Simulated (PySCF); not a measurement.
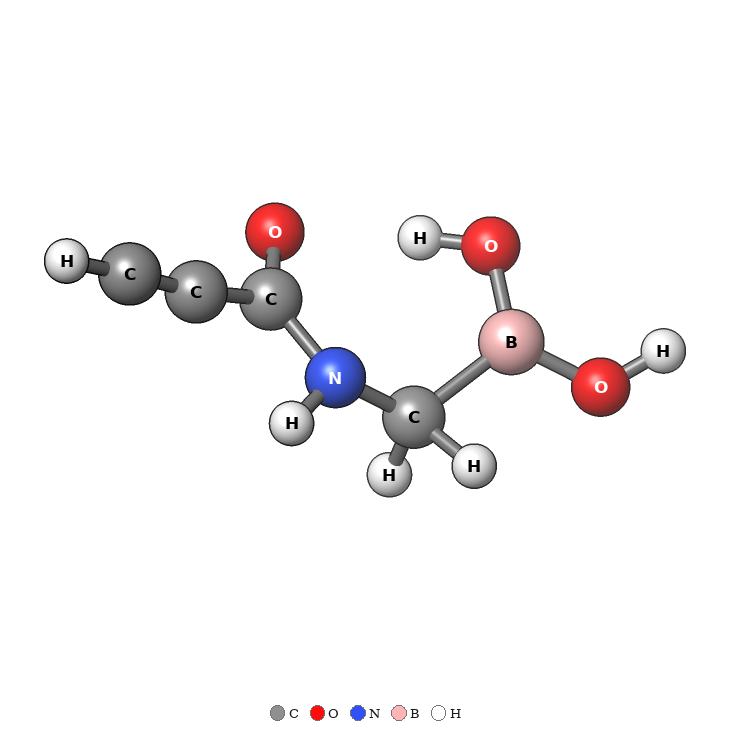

Geometry: a frame of a GFN2-xTB molecular-dynamics simulation, not a minimum. Level of theory: PBE0/pcSseg-1, gas phase (PySCF 2.14.0).

Computed properties:

The species is C4H6BNO3 (`C#CC(=O)NCB(O)O`).
- dipole moment: 3.90 D
- HOMO energy (Kohn–Sham orbital): −7.85 eV
- LUMO energy (Kohn–Sham orbital): −1.40 eV
- HOMO–LUMO gap: 6.45 eV

The PBE0/pcSseg-1 NMR shielding run behind this (15 atoms in its input) took 90 s on one thread (processor not recorded).
